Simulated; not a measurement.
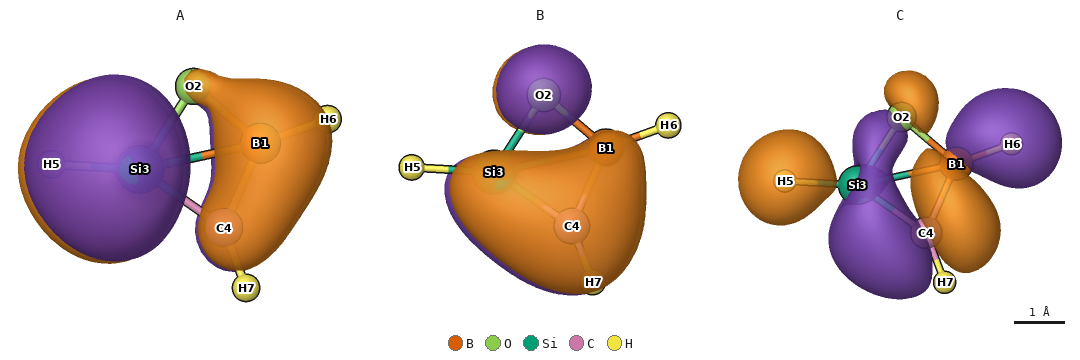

Figure 1: CH3BOSi. Three frontier orbitals at ±0.08 Å⁻³ᐟ² (orange and purple are the two phases), in no order.

Geometry: PBE0-D4/def2-TZVP.

Computed with RKS PBE0-D4/def2-TZVPP.

```json
{"atom": "B", "x (Å)": "-0.2656", "y (Å)": "0.3135", "z (Å)": "0.1040"}
{"atom": "O", "x (Å)": "0.6719", "y (Å)": "0.7103", "z (Å)": "1.1550"}
{"atom": "Si", "x (Å)": "1.5842", "y (Å)": "-0.4918", "z (Å)": "0.4961"}
{"atom": "C", "x (Å)": "0.3972", "y (Å)": "-0.8353", "z (Å)": "-0.6672"}
{"atom": "H", "x (Å)": "2.9199", "y (Å)": "-0.7987", "z (Å)": "1.0713"}
{"atom": "H", "x (Å)": "-1.3115", "y (Å)": "0.8755", "z (Å)": "-0.0038"}
{"atom": "H", "x (Å)": "0.1356", "y (Å)": "-1.4577", "z (Å)": "-1.5023"}
```

Which picture is the HOMO−1, the HOMO and the LUMO?

C is the HOMO−1 (−8.37 eV). By Hirshfeld shares it lies mainly on C4 (about 35 %), B1 (about 20 %), Si3 (about 20 %), H6 (about 15 %) and H5 (about 10 %); it is symmetric in the molecular plane (an in-plane orbital: σ, lone-pair or in-plane π type). B is the HOMO (−6.65 eV). It lies mainly on C4 (about 45 %), Si3 (about 20 %), O2 (about 20 %) and B1 (about 10 %); it changes sign across the molecular plane (π type); π-bonding across B1–Si3 and Si3–C4; π-antibonding (a node) across B1–O2 and O2–Si3. A is the LUMO (−1.90 eV). It lies mainly on Si3 (about 60 %), B1 (about 15 %), C4 (about 10 %) and H5 (about 5 %); it changes sign across the molecular plane (π type); π-bonding across B1–C4.

What is the HOMO–LUMO gap?

4.75 eV between the orbital energies.

Run time: the PBE0-D4/def2-TZVPP run behind this (7 atoms in its input) needed 3.3 s (wall time) on 2 threads of Arm Neoverse V1. Command: `dft run in.yaml --threads 2 --pin off --events-out ev --progress --plain --max-ram 4352MiB`. The host was shared, so the time is rough. The program was a development build.
